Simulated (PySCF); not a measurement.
## NMR shielding calculation of C3H12OSi2

- system: C3H12OSi2
- method: GIAO PBE0/pcSseg-1 NMR shielding, non-relativistic, gas phase (PySCF 2.14.0)

The geometry comes from this level: GFN2-xTB. Figures and captions count atoms from 1; the log counts them from 0 in places.

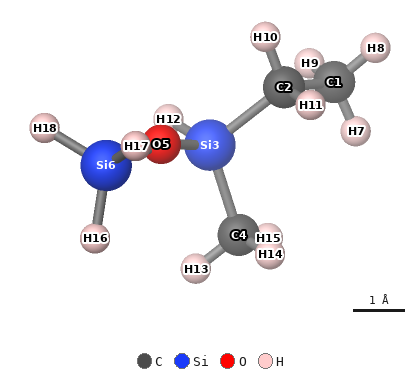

Figure 1. The structure (ball-and-stick view, seen at a tilt; atoms are numbered from 1 in the order of the input). Bond lengths as drawn: C–C 1.52 Å, C–H 1.09 Å, C–Si 1.90 Å, H–Si 1.46 to 1.47 Å and O–Si 1.62 to 1.63 Å.

## Results in brief

```tsv
quantity	value
outcome	converged
total energy	−775.316701 hartree
HOMO	−7.87 eV
LUMO	0.45 eV
dipole moment	0.59 D
isotropic shielding, C	173.4 to 188.8 ppm
isotropic shielding, Si	352.7 to 395.4 ppm
isotropic shielding, O	312.9 ppm
isotropic shielding, H	26.6 to 31.7 ppm
hardware	1 CPU thread, shared host
wall time	20 s
peak memory	1.1 GiB
```

## Input
```
{"job": {"xc": "PBE0", "basis": "pcSseg-1", "kind": "nmr", "pop": false}, "charge": 0, "multiplicity": 1}
C      2.698190    -0.008715    -0.380193
C      1.408474     0.750170    -0.088677
Si    -0.149118    -0.191011    -0.643146
C     -0.319915    -1.854259     0.257838
O     -1.422178     0.755149    -0.280463
Si    -2.914962     1.259012     0.079022
H      2.712030    -0.959354     0.147377
H      3.569112     0.565538    -0.068073
H      2.789347    -0.213237    -1.444284
H      1.446323     1.719052    -0.589422
H      1.356403     0.963015     0.981240
H     -0.190253    -0.372701    -2.100087
H     -1.268361    -2.328193     0.022187
H     -0.277351    -1.729845     1.336948
H      0.470333    -2.542415    -0.025583
H     -3.689701     0.117278     0.566689
H     -2.744267     2.278234     1.112383
H     -3.482865     1.798598    -1.154864
```

The first line tells a small driver script what to run in PySCF; the rest is the geometry in Å.

Run as:
```bash
OMP_NUM_THREADS=1 python <driver script> task.json out
```

## Output
```
coarse grid: 15032 points
cycle   1  E = -775.1350278364  dE =  3.247e-01  |g| = 8.426e-01  |ddm| = 3.643e+00
cycle   2  E = -774.9506701790  dE =  1.844e-01  |g| = 1.290e+00  |ddm| = 1.726e+00
cycle   3  E = -775.2679076200  dE = -3.172e-01  |g| = 1.418e-01  |ddm| = 1.232e+00
cycle   4  E = -775.2717860742  dE = -3.878e-03  |g| = 4.256e-02  |ddm| = 1.359e-01
cycle   5  E = -775.2722299503  dE = -4.439e-04  |g| = 5.819e-03  |ddm| = 3.842e-02
cycle   6  E = -775.2722372446  dE = -7.294e-06  |g| = 1.414e-03  |ddm| = 7.777e-03
final grid: 133152 points
cycle   7  E = -775.3166761978  dE = -2.010e-05  |g| = 1.077e-02  |ddm| = 2.122e-02
cycle   8  E = -775.3166522424  dE =  2.396e-05  |g| = 1.543e-02  |ddm| = 1.866e-02
cycle   9  E = -775.3167005265  dE = -4.828e-05  |g| = 1.436e-03  |ddm| = 1.152e-02
cycle  10  E = -775.3167009360  dE = -4.095e-07  |g| = 1.746e-04  |ddm| = 1.223e-03
cycle  11  E = -775.3167009423  dE = -6.306e-09  |g| = 4.023e-05  |ddm| = 1.792e-04
cycle  12  E = -775.3167009427  dE = -3.079e-10  |g| = 1.400e-05  |ddm| = 5.057e-05
```

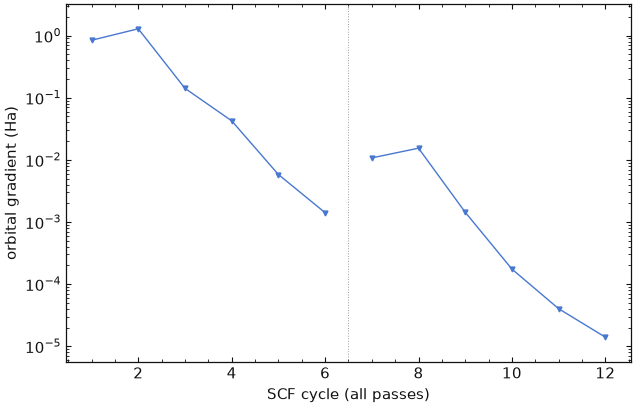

Figure 2. Convergence of the self-consistent field: orbital gradient against the SCF cycle. The dotted line marks the change from a coarse to the final integration grid. The first 6 cycles use a coarse grid, the final grid takes over at cycle 7, and the field converges after 12 cycles in all.

```
converged SCF energy = -775.3167009427

GIAO shielding tensors (ppm)
atom      isotropic    diamagn.    paramagn.     s11        s22        s33       span
  0 C      179.188     246.791     -67.603    172.462    177.108    187.994     15.532
  1 C      173.383     255.565     -82.181    165.003    172.217    182.930     17.927
  2 Si     352.737     881.422    -528.685    311.609    360.425    386.175     74.566
  3 C      188.775     256.610     -67.835    182.239    189.281    194.804     12.565
  4 O      312.925     399.943     -87.018    238.143    343.537    357.096    118.953
  5 Si     395.360     880.482    -485.122    357.175    363.012    465.892    108.717
  6 H       31.062      30.726       0.336     25.876     30.664     36.645     10.770
  7 H       30.432      27.967       2.465     25.339     27.806     38.150     12.811
  8 H       30.933      29.524       1.409     26.486     28.990     37.323     10.837
  9 H       30.727      32.681      -1.953     25.768     29.867     36.547     10.780
 10 H       30.913      34.238      -3.325     26.810     29.889     36.040      9.231
 11 H       26.581      30.756      -4.175     23.343     25.275     31.124      7.781
 12 H       31.290      31.434      -0.144     26.998     28.787     38.086     11.088
 13 H       31.605      33.365      -1.760     28.127     28.997     37.691      9.564
 14 H       31.687      31.681       0.006     26.975     29.718     38.366     11.391
 15 H       26.584      29.671      -3.086     22.828     25.498     31.427      8.599
 16 H       26.609      29.765      -3.156     22.862     25.109     31.855      8.993
 17 H       26.564      28.807      -2.243     23.014     24.780     31.898      8.884
```

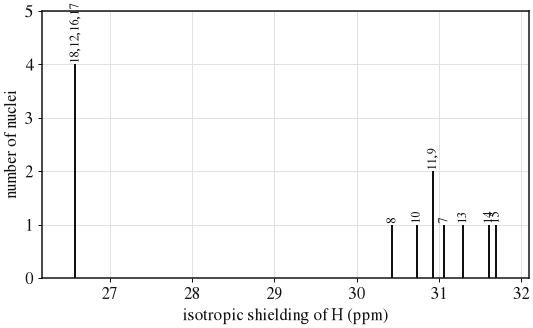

Figure 3. Isotropic shieldings of the hydrogen nuclei in this fixed geometry, labelled by atom number; shielding grows to the right, so chemical shift grows to the left. The least shielded is H18 (26.6 ppm), the most shielded H15 (31.7 ppm).

Hardware used: one thread of Arm Neoverse V2. The machine was shared with other jobs.
